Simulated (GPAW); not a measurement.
# Deformation density of WSi₂

WSi₂, tetragonal, space group I4/mmm (No. 139); a = 3.232 Å and c = 7.876 Å. The map shows the electron density less that of free, spherical, neutral atoms set at the same places, in a plane through a Si atom and its nearest neighbour. It comes from a PBE density from GPAW (a 450 eV cutoff and 8 × 8 × 8 k-points). The cell and the atoms were relaxed with PBE first. Green marks more electrons than in the free atoms, pink fewer; grey discs hide the 0.65 Å about each nucleus in or near the plane.

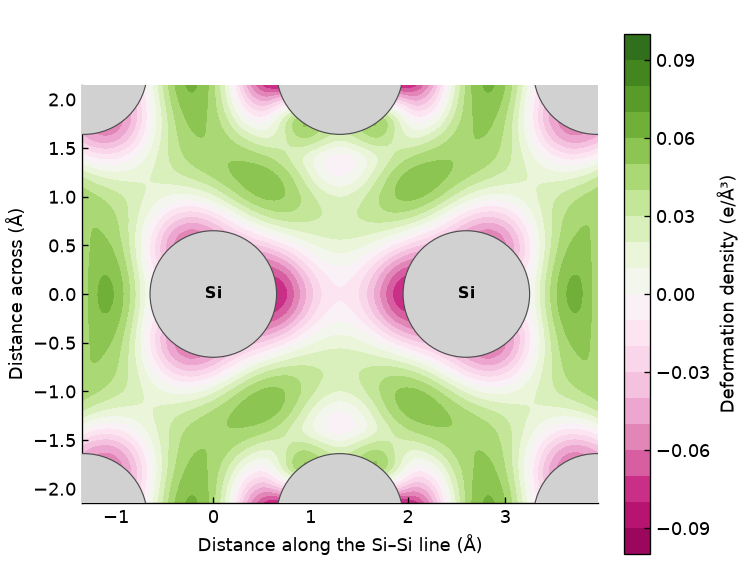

Between the two atoms, 2.60 Å apart, no extra density gathers: it stays below that of the free atoms all along the line, with −0.010 e/Å³ halfway. In the whole cell, more than half an ångström from the nuclei, the deformation density runs from −0.182 to 0.074 e/Å³.

Values given without a source come from calculations.

Run time: 8.7 s on 4 MPI ranks of Arm Neoverse V2, shared host (GPAW, SCF and density, PBE, Si2W, 3 atoms, k-mesh 8×8×8, cutoff 450 eV).
